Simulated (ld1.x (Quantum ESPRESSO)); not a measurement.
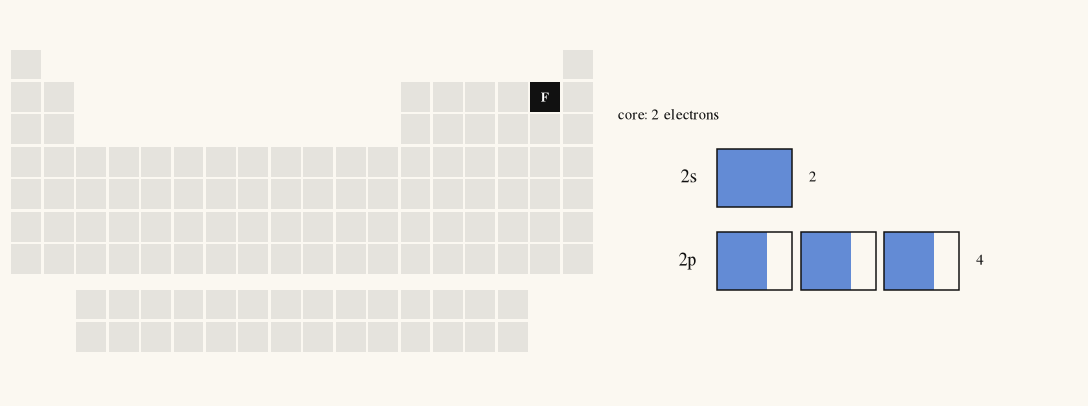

Left, the place of fluorine in the periodic table; right, the valence shells of the reference configuration: a box for each of the 2l + 1 orbitals, shaded by the share of the shell that is filled, with the electron count at the right. The shells are those of the unaltered input.

## Pseudopotential generation, with input and output: F

System: fluorine (F, Z = 9), core [He], reference valence 2s2 2p4 (an ion of charge +1), valence charge 7. (This line and the method describe the unaltered input from which the odd one was made.)
Method: ultrasoft potential, LDA (PZ), scalar-relativistic, made with ld1.x (Quantum ESPRESSO) 7.5.

## The input
```
 &input
   title='F', zed=9., rel=1, dft='PZ', iswitch=3,
   config='[Ar] 2s2 2p4 3d-2',
   nld=3, rlderiv=1.50, eminld=-5.0, emaxld=5.0, deld=0.02
 /
 &inputp
   pseudotype=3, tm=.true., lloc=-2, rcloc=0.45,
   nlcc=.false.,
   which_augfun='PSQ', rmatch_augfun=0.45,
   file_pseudopw='F.UPF', file_wfcaegen='ae.wfc', file_wfcncgen='nc.wfc', file_beta='beta', file_chi='chi', file_wfcusgen='us.wfc'
 /
6
2S  1  0   2.00   0.00  0.45  0.55  0.0
2S  1  0   0.00  -3.10  0.45  0.55  0.0
2P  2  1   4.00   0.00  1.20  1.35  0.0
2P  2  1   0.00   0.55  1.20  1.35  0.0
3D  3  2  -2.00   0.05  1.00  1.35  0.0
3D  3  2  -2.00   1.35  1.00  1.35  0.0
 &test
   configts(1)='2s2 2p4'
 /
```

Run as:
```bash
ld1.x < F.in > F.out
```

## Output
```
     Program LD1 v.7.5

 %%%%%%%%%%%%%%%%%%%%%%%%%%%%%%%%%%%%%%%%%%%%%%%%%%%%%%%%%%%%%%%%%%%%%%%%%%%%%%
     Error in routine el_config (6):
     wavefunction 2S found too many times
 %%%%%%%%%%%%%%%%%%%%%%%%%%%%%%%%%%%%%%%%%%%%%%%%%%%%%%%%%%%%%%%%%%%%%%%%%%%%%%

     stopping ...
```

## What the run reported

```
quantity                      value
 outcome     refused by the program
hardware  1 CPU thread, shared host
```

## What went wrong

This input holds a deliberate fault: core typed as [Ar] in place of [He]. The generator stopped with the message “el_config: wavefunction 2S found too many times”.

The calculation behind this lasted 0.02 s of wall time on one thread (processor not recorded).
